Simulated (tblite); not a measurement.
# Run report: C$_{4}$H$_{7}$BOS, nudged elastic band

System: C$_{4}$H$_{7}$BOS.
Method: GFN2-xTB climbing-image nudged elastic band, gas phase (tblite 0.8.0).

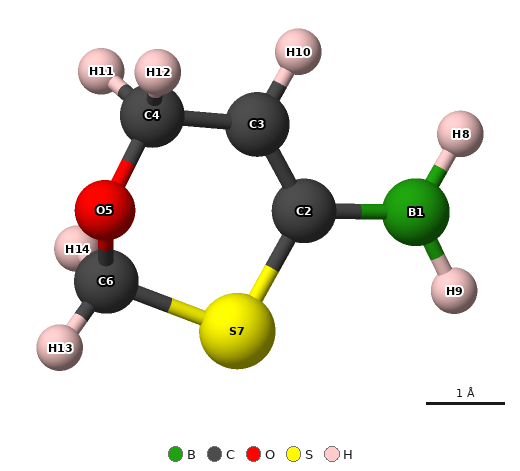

Figure 1. The structure as given in the input (ball-and-stick view, seen at a tilt; atoms are numbered from 1 in the order of the input). Bond lengths as drawn: B–C 1.54 Å, B–H 1.17 Å, C–C 1.35 to 1.50 Å, C–H 1.08 to 1.11 Å, C–O 1.38 to 1.41 Å and C–S 1.78 to 1.84 Å.

Input file:
```
{"job": {"xc": "GFN2-xTB", "basis": "xTB", "kind": "neb"}, "charge": 0, "multiplicity": 1}
B      2.565938     0.217536    -0.110333
C      1.055545    -0.042404     0.046794
C      0.171709     0.923700     0.358169
C     -1.293179     0.769608     0.618869
O     -1.740246    -0.561584     0.761400
C     -1.308796    -1.387481    -0.257189
S      0.498203    -1.715661    -0.167717
H      2.958945     1.314531    -0.033698
H      3.290737    -0.676060    -0.301473
H      0.527897     1.940241     0.446601
H     -1.857602     1.270266    -0.189565
H     -1.553492     1.262218     1.560909
H     -1.805033    -2.350633    -0.143173
H     -1.511304    -0.964749    -1.250163
```

The first line tells a small driver script what to run in tblite; the rest is the geometry in Å.

Run as:
```bash
OMP_NUM_THREADS=1 python <driver script> task.json out
```

Output:
```
image   E - E0 / eV
  0       0.0000
  1       0.0463
  2       0.1336
  3       0.1487
  4       0.1081
  5       0.0276
  6       0.0000
```

Summary:

```json
{"quantity": "outcome", "value": "converged"}
{"quantity": "forward barrier", "value": "0.149 eV"}
{"quantity": "hardware", "value": "1 CPU thread, shared host"}
{"quantity": "wall time", "value": "1.7 s"}
{"quantity": "peak memory", "value": "0.19 GiB"}
```

Hardware: one thread of Arm Neoverse N1. The machine was shared with other jobs.
